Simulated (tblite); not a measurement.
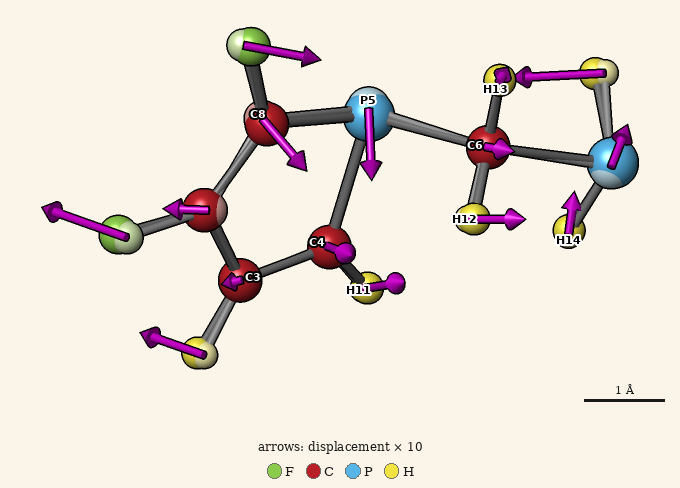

This is a relaxation of C$_{5}$H$_{6}$F$_{2}$P$_{2}$. The starting structure is drawn faded, the final one solid; purple arrows show the displacements, magnified 10 times. The two geometries are superimposed by the best rigid fit.

Style: ball-and-stick. Shown from a free direction.

Theory: GFN2-xTB geometry optimisation, gas phase in tblite. 

### Describe the change and its energy.

The atom that moves furthest after the best rigid fit is an F atom (0.15 Å). Largest moves by element: F 0.15 Å, H 0.14 Å, C 0.10 Å, P 0.10 Å. Near-neighbour distances that change, for instance: C–P 1.906 → 1.807 Å, C–P 1.859 → 1.818 Å, H–P 1.416 → 1.396 Å, C–F 1.354 → 1.339 Å. Among the angles between lasting bonds that change: H–P–H 95.6° → 91.7°, C–C–C 117.0° → 113.9°, F–C–C 122.6° → 125.5°. Over 47 geometry steps the energy falls by 0.165 eV. Cost: 0.38 s on 1 thread of Arm Neoverse V1, on a shared host.
